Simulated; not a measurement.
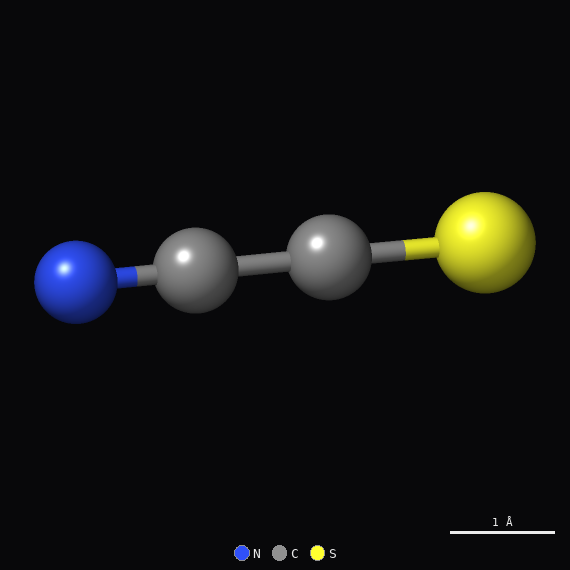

Simulated data, not a measurement (program: the program).

The picture shows a molecular structure as a ball-and-stick model. Every bond is drawn as one stick, whatever its order.

Charge 0, doublet.

Describe the molecule.

The molecule is C₂NS. The point group is C∞v. It is an open-shell species. All atoms lie on one line. Coordination: 2 C linear.

The run behind this (4 atoms in its input) took 50 s of wall time on 2 threads of Arm Neoverse V2. The host was shared, so the time is rough. The program was a development build.
